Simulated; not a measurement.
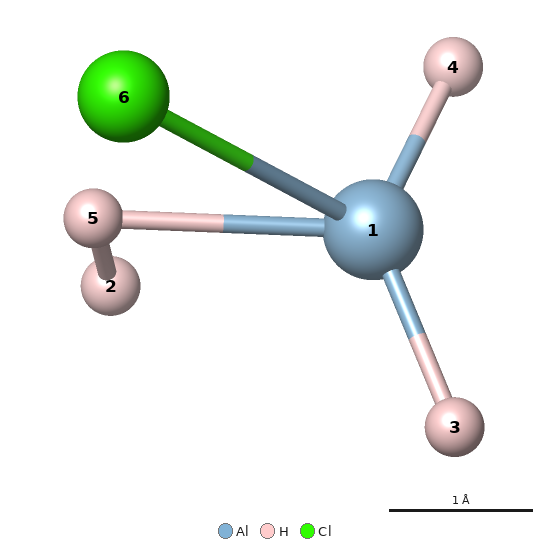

Figure made from data computed with an electronic-structure code.

The atoms are numbered. Geometry: start.

What are the angles H3–Al1–H4, H3–Al1–H5, H3–Al1–Cl6, H5–Al1–Cl6, Al1–H5–H2?

| angle | degrees |
| --- | --- |
| H3–Al1–H4 | 133.6 |
| H3–Al1–H5 | 111.9 |
| H3–Al1–Cl6 | 111.2 |
| H5–Al1–Cl6 | 42.6 |
| Al1–H5–H2 | 77.7 |

The PBE0-D4/def2-SVP run behind this (6 atoms in its input) took 15 s of wall time on 2 threads of Arm Neoverse V2. The host was shared, so the time is rough. The program was a development build.
